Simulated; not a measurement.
```
CELL_PARAMETERS angstrom
4.03415 0.00000 0.00000
-2.01707 3.49367 0.00000
0.00000 0.00000 8.66324
ATOMIC_POSITIONS crystal
Sn 0.66667 0.33333 0.81095
Sn 0.33333 0.66667 0.18905
Ge 0.66667 0.33333 0.42895
Ge 0.33333 0.66667 0.57105
Ge 0.00000 0.00000 0.00000
```

Space group P-3m1; a cell that goes back to a database of computed crystals (as listed there, or changed since), not necessarily the ambient phase; a generated structure, not necessarily the stable one.

Level of theory: DFT PBE, scalar-relativistic, plane waves, PAW.

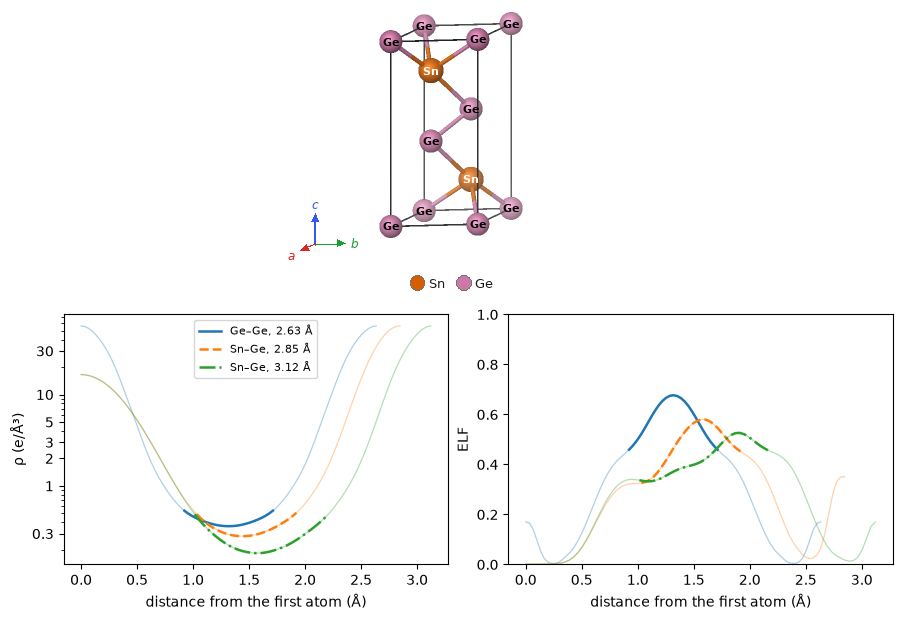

Sn2Ge3. Valence pseudo-density and ELF along straight lines between neighbouring atoms. Thin, pale parts lie inside the atomic spheres. The structure is drawn too.

The density is the valence pseudo-density of a PAW calculation; it isn't the true density close to the nuclei.

### Compare the contacts.

Ge–Ge (2.63 Å): the density is about 0.36 e/Å³ at the midpoint; the ELF peaks at about 0.70 between the atoms.
Sn–Ge (2.85 Å): the density is about 0.28 e/Å³ at the midpoint; the ELF is about 0.55 at the midpoint.
Sn–Ge (3.12 Å): ρ is about 0.18 e/Å³ halfway; the ELF is about 0.40 at the midpoint.

Timing: the PBE cell relaxation behind this (5 atoms in its input) took 74 s on one thread of Intel Xeon 6975P-C (Granite Rapids), with a peak memory of 0.6 GiB. Command: `dft run input.yaml --threads 1 --pin off --max-ram 2560MiB --backend cpu --events-out ev --progress --plain --runs-dir out`. The host was shared, so the time is rough. The program was a development build.
